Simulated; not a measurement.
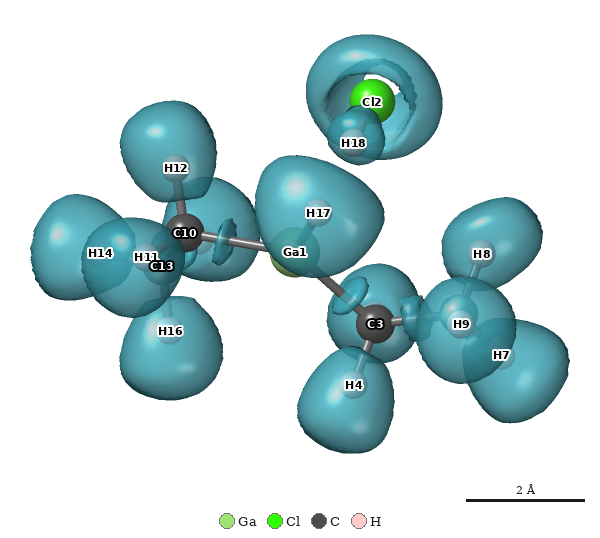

Figure 1: C₄H₁₁Ga···HCl. Isosurface of the ELF at 0.85 (cyan), seen at an oblique angle. Only the valence region is drawn (cores and ρ < 0.01 e/Å³ removed).

Method: RKS PBE/def2-SVP.

```xyz
18

Ga    0.1088   -0.5164   -0.2925
Cl   -0.2606    1.4240    1.8411
C     1.8754    0.0701   -0.9964
H     2.1561   -0.6656   -1.7843
H     1.7102    1.0279   -1.5368
C     2.9870    0.2058    0.0500
H     3.9470    0.5374   -0.4010
H     2.7201    0.9444    0.8337
H     3.1850   -0.7559    0.5678
C    -1.6609   -0.5721   -1.2024
H    -1.9137   -1.6505   -1.3179
H    -2.4029   -0.1766   -0.4754
C    -1.7511    0.1626   -2.5454
H    -2.7632    0.0813   -2.9976
H    -1.5316    1.2459   -2.4410
H    -1.0327   -0.2395   -3.2906
H     0.1544   -1.2551    1.1796
H    -0.0611    0.0776    1.8498
```

**What do the ELF domains correspond to?**

At this value the surface marks out two regions between bonded C–C atoms (shared pairs), twelve regions around hydrogen nuclei, two lobes of the valence shell of C pointing towards Ga (polar bonds) and one region wrapped around Cl (its valence shell). Profiles from the grid: H17···H18 (1.51 Å): the ELF is about 0.65 at the midpoint and 0.45 at its lowest between the atoms. C–C (1.53 Å): the ELF peaks at about 0.95 between the atoms (localised, covalent bonding).

Timing: the PBE/def2-SVP relaxation behind this (18 atoms in its input) took 21 s of wall time on 4 threads of AMD EPYC 9R45 (Zen 5), with a peak memory of 0.27 GiB. The command was `dft run input.yaml --threads 4 --pin off --max-ram 5120MiB --backend cpu --events-out ev --progress --plain --runs-dir out`. The host was shared with other jobs. The program was a development build.
